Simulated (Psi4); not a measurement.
# TPSS/def2-QZVPD (density fitting, core potential, sweep point 6) run of CH5Sb (SbH2Me)

What is the vertical ionisation energy of CH5Sb (SbH2Me) at TPSS/def2-QZVPD (density fitting, core potential, sweep point 6)? 

The calculation is run with Psi4 1.11.

### Step 1. Starting point

The species is CH5Sb (7 atoms), meant as a singlet with charge 0. As SMILES, `[H][Sb]([H])[CH3]`. Geometry: a GFN2-xTB relaxation, a rough one for these elements and not checked as a minimum.

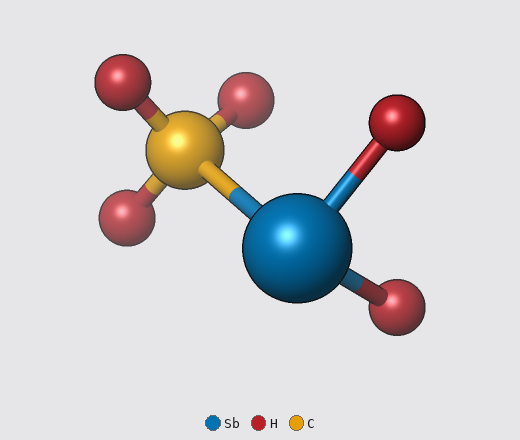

Viewed from a chosen angle; antimony blue, hydrogen red, carbon amber.

### Step 2. The energy at TPSS/def2-QZVPD (density fitting, core potential, sweep point 6)

Contents of ch5sb.in:

```
memory 1600 mb

molecule molecule1 {
  0 1
  Sb     0.481680     0.855550     1.018360
  H      1.866950     0.859560     0.037930
  H     -0.182310     2.048230     0.009780
  C     -0.424670    -0.735470    -0.124450
  H      0.063880    -1.674370     0.109640
  H     -0.331280    -0.537570    -1.185660
  H     -1.474250    -0.815930     0.134400
  symmetry c1
}

set {
  basis                def2-QZVPD
  puream               true
  scf_type             df
  dft_radial_points    99
  dft_spherical_points 590
}

energy('tpss')
print_variables()
```

Launch:

```
$ psi4 -i ch5sb.in -o ch5sb.out -n 1
```

ch5sb.out:

```text
[...]
    !!!  WARNING: ECP capability is in beta. Please check occupations closely.  !!!
[...]
  Running in c1 symmetry.
[...]
  Nuclear repulsion =   74.751963545535205
[...]
  Multiplicity = 1
[...]
  Nalpha       = 17
  Nbeta        = 17
[...]
    Number of basis functions: 316
[...]
   @DF-RKS iter   1:  -280.56263772530519   -9.59849e-01   4.01820e-03 ADIIS/DIIS
[...]
   @DF-RKS iter   9:  -281.28864916084467   -2.35921e-07   7.92266e-07 DIIS
[...]
    Orbital Energies [Eh]
    ---------------------
    Doubly Occupied:
       1A     -9.985047     2A     -5.517777     3A     -3.777913
       4A     -3.777579     5A     -3.772630     6A     -1.198821
       7A     -1.198419     8A     -1.194558     9A     -1.194275
      10A     -1.191927    11A     -0.651086    12A     -0.507064
      13A     -0.376177    14A     -0.374348    15A     -0.297558
      16A     -0.285327    17A     -0.229338
[...]
  @DF-RKS Final Energy:  -281.28864916084467
   => Energetics <=
    Nuclear Repulsion Energy =             74.7519635455352045
    One-Electron Energy =                -622.9015942919982081
    Two-Electron Energy =                 293.4454883365253295
    DFT Exchange-Correlation Energy =     -26.5845067509070070
    Empirical Dispersion Energy =           0.0000000000000000
    VV10 Nonlocal Energy =                  0.0000000000000000
    Total Energy =                       -281.2886491608446704
[...]
 Multipole Moments:
 ------------------------------------------------------------------------------------
     Multipole            Electronic (a.u.)      Nuclear  (a.u.)        Total (a.u.)
 ------------------------------------------------------------------------------------
 L = 1.  Multiply by 2.5417464519 to convert [e a0] to [Debye]
 Dipole X            :          8.5682886           -8.7122646           -0.1439760
 Dipole Y            :         15.1448600          -15.3930765           -0.2482164
 Dipole Z            :         15.0593296          -15.0715766           -0.0122470
 Magnitude           :                                                    0.2872115
[...]
```

Run time: 88 s. Hardware: 1 thread of Intel Xeon 6975P-C (Granite Rapids), shared host; peak memory 1.3 GiB.

### Step 3. The doublet cation, same level

Contents of input.in:

```
memory 1600 MB

molecule {
  1 2
  Sb     0.481680     0.855550     1.018360
  H      1.866950     0.859560     0.037930
  H     -0.182310     2.048230     0.009780
  C     -0.424670    -0.735470    -0.124450
  H      0.063880    -1.674370     0.109640
  H     -0.331280    -0.537570    -1.185660
  H     -1.474250    -0.815930     0.134400
  symmetry c1
}

set reference uks
set puream true
set scf_type df
set dft_radial_points 99
set dft_spherical_points 590
set maxiter 150

result = energy('tpss/def2-QZVPD')
```

Launch:

```
$ psi4 -i input.in -o input.out -n 1
```

input.out:

```text
[...]
    !!!  WARNING: ECP capability is in beta. Please check occupations closely.  !!!
[...]
  Running in c1 symmetry.
[...]
  Nuclear repulsion =   74.751963545535205
[...]
  Multiplicity = 2
[...]
  Nalpha       = 17
  Nbeta        = 16
[...]
    Number of basis functions: 316
[...]
   @DF-UKS iter   1:  -280.40831138250695   -8.05523e-01   3.59376e-03 ADIIS/DIIS
[...]
   @DF-UKS iter  11:  -280.94733417058313   -7.03922e-08   2.31650e-07 DIIS
[...]
   @S^2 Observed:                7.526614379E-01
[...]
    Orbital Energies [Eh]
    ---------------------
    Alpha Occupied:
       1A    -10.218206     2A     -5.800697     3A     -4.062457
       4A     -4.057373     5A     -4.056906     6A     -1.481594
       7A     -1.480560     8A     -1.480176     9A     -1.475600
      10A     -1.474715    11A     -0.881218    12A     -0.763183
      13A     -0.597144    14A     -0.591956    15A     -0.536515
      16A     -0.526657    17A     -0.500918
    Alpha Virtual:
      18A     -0.261652    19A     -0.254824    20A     -0.190725
      21A     -0.136207    22A     -0.132798    23A     -0.110865
      24A     -0.108740    25A     -0.104512    26A     -0.101647
[...]
  @DF-UKS Final Energy:  -280.94733417058313
   => Energetics <=
    Nuclear Repulsion Energy =             74.7519635455352045
    One-Electron Energy =                -614.0826189969805000
    Two-Electron Energy =                 284.6901238291194431
    DFT Exchange-Correlation Energy =     -26.3068025482573020
    Empirical Dispersion Energy =           0.0000000000000000
    VV10 Nonlocal Energy =                  0.0000000000000000
    Total Energy =                       -280.9473341705831331
[...]
 Multipole Moments:
 ------------------------------------------------------------------------------------
     Multipole            Electronic (a.u.)      Nuclear  (a.u.)        Total (a.u.)
 ------------------------------------------------------------------------------------
 L = 1.  Multiply by 2.5417464519 to convert [e a0] to [Debye]
 Dipole X            :          8.4775601           -8.7122646           -0.2347045
 Dipole Y            :         14.9836089          -15.3930765           -0.4094675
 Dipole Z            :         14.8445288          -15.0715766           -0.2270477
 Magnitude           :                                                    0.5237371
[...]
```

Run time: 3.2 min. Hardware: 1 thread of Intel Xeon 6975P-C (Granite Rapids), shared host; peak memory 1.3 GiB.

### Step 4. Results

Level: TPSS/def2-QZVPD (density fitting, core potential, sweep point 6).

```
                                          quantity          value
                       singlet CH5Sb: total energy  -281.28865 Eh
                      singlet CH5Sb: dipole moment         0.73 D
                        singlet CH5Sb: HOMO energy       -6.24 eV
                        singlet CH5Sb: LUMO energy       -1.03 eV
                      singlet CH5Sb: HOMO–LUMO gap        5.21 eV
                      doublet cation: total energy  -280.94733 Eh
doublet cation: HOMO energy (highest over α and β)      -13.63 eV
 doublet cation: LUMO energy (lowest over α and β)      -12.32 eV
                              doublet cation: ⟨S²⟩          0.753
vertical ionisation energy (to the doublet cation)       9.288 eV
```

What this shows: Removing an electron at fixed nuclei costs 9.29 eV (896 kJ/mol). The negative HOMO energy of the first species, 6.24 eV, lies 3.05 eV below that difference.
